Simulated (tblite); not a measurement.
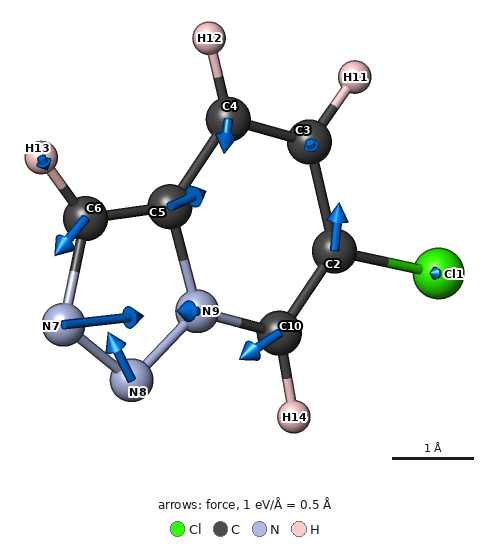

Starting geometry of C6H4ClN3 with the computed forces as blue arrows. Style: ball-and-stick. Shown from a free direction.

The calculation used GFN2-xTB geometry optimisation, gas phase (tblite). 

Q: What follows when this structure is relaxed?

A: It isn't relaxed: the largest force vector, on N7, is 2.60 eV/Å. The final displacements follow the starting forces only in part (cosine between the two patterns 0.54). N7 moves most after the best rigid fit: 0.066 Å. By element the largest moves are N 0.066 Å, H 0.061 Å, Cl 0.048 Å, C 0.037 Å. Near-neighbour distances that change, for instance: N7–N8 1.331 → 1.288 Å, N9–C10 1.382 → 1.354 Å, C6–N7 1.359 → 1.331 Å, C2–C3 1.443 → 1.417 Å. Among the angles between lasting bonds that change: C6–C5–N9 105.0° → 102.6°, C6–N7–N8 108.3° → 110.5°. The energy falls by 0.169 eV in 19 geometry steps.

Cost: the GFN2-xTB geometry optimisation behind this (14 atoms in its input) took 0.51 s of wall time on one thread of Intel Xeon at 2.5 GHz, with a peak memory of 0.18 GiB. The host was shared with other jobs, which can slow a run.
